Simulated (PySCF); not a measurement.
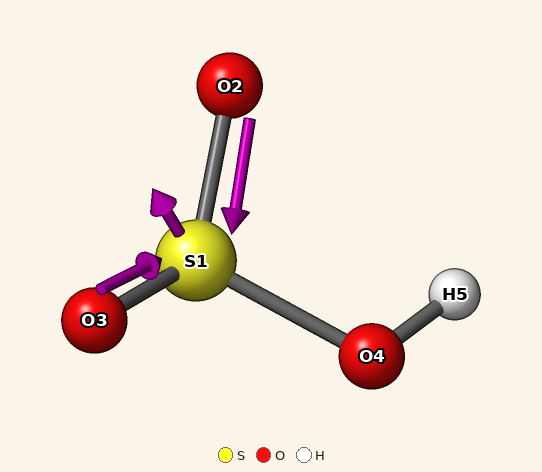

The arrows show one normal mode. Charge 0, doublet. Harmonic vibrations computed with UKS-based PBE0, S def2-TZVP, O def2-TZVP, H def2-TZVP; non-relativistic; density fitting (PySCF 2.14.0) at a stationary point of the same level.

Q: What kind of motion is it?

A: Mostly in-phase stretching of 2 O–S bonds.

Q: Estimate its harmonic wavenumber.

A: 1146 cm⁻¹, symmetry a in C1, infrared intensity 87 km/mol; it is mode 7 of 9 counted from the lowest.

Time and hardware: the PySCF run behind this (5 atoms in its input) took 2.8 min (wall time) on 4 threads of Arm Neoverse N1. The host was shared with other jobs, which can slow a run.
